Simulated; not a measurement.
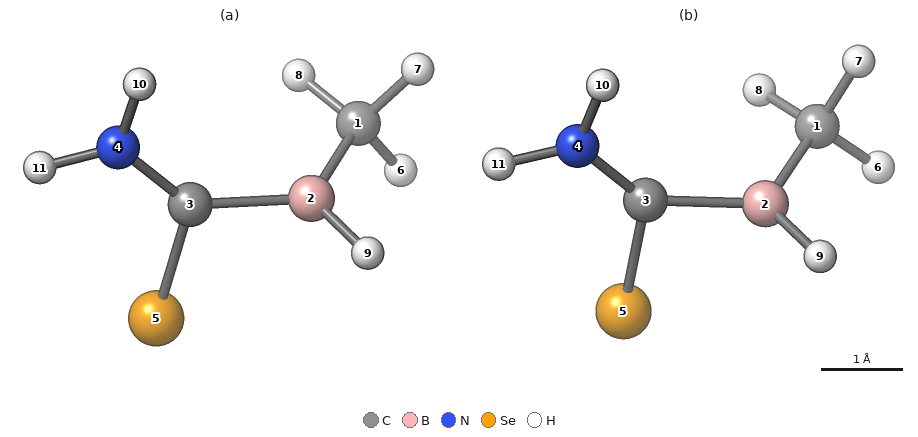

The structure of C₂H₆BNSe before (left) and after (right) a relaxation, at one scale.

The picture is a ball-and-stick view, seen from a free direction.

The start comes from GFN2-xTB.

Method: RKS PBE0-D4/def2-TZVP. Settings: force threshold 0.005 eV/Å; at most 150 steps.

Summarise the run.

The atom that moves furthest after the best rigid fit is H8 (0.28 Å). Largest moves by element: H 0.28 Å, Se 0.16 Å, B 0.14 Å, N 0.07 Å, C 0.07 Å. Among the contacts that change: B2–H9 1.170 → 1.200 Å, C3–N4 1.323 → 1.308 Å, C1–H7 1.090 → 1.098 Å. Bond angles that change, for instance: B2–C3–Se5 100.7° → 89.4°, N4–C3–Se5 123.2° → 130.1°, B2–C3–N4 136.0° → 140.4°. After 9 accepted moves (10 points after the start) the energy has fallen by 0.096 eV. Largest force component: 0.89 eV/Å at the start, 0.00097 eV/Å at the end. The line search rejected the trial step at point 9 of the run, counted from 0.

Run time: the PBE0-D4/def2-TZVP relaxation behind this (11 atoms in its input) needed 39 s (wall time) on 4 threads of Arm Neoverse V2. Launch command: `dft run in.yaml --threads 4 --pin off --events-out ev --progress --plain --max-ram 10444MiB`. The host was shared with other jobs. The program was a development build.
